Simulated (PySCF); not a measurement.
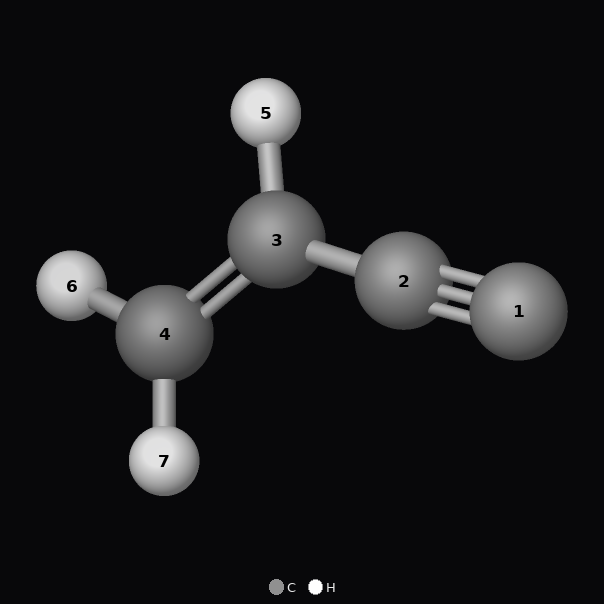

Numbered structure. The species has charge −1 and is a spin singlet. The computed structure is the end point of a PBE0-D3(BJ)/def2-SVP optimisation. No frequency run is at hand to confirm it as a minimum.

What are the angles C1–C2–C3, C2–C3–C4, C2–C3–H5, C4–C3–H5, C3–C4–H6, C3–C4–H7, H6–C4–H7?

| angle | degrees |
| --- | --- |
| C1–C2–C3 | 177.7 |
| C2–C3–C4 | 128.8 |
| C2–C3–H5 | 116.1 |
| C4–C3–H5 | 115.1 |
| C3–C4–H6 | 121.2 |
| C3–C4–H7 | 121.1 |
| H6–C4–H7 | 117.8 |

Cost: the PBE0-D3(BJ)/def2-SVP geometry optimisation behind this (7 atoms in its input) took 4.4 s on one thread (processor not recorded).
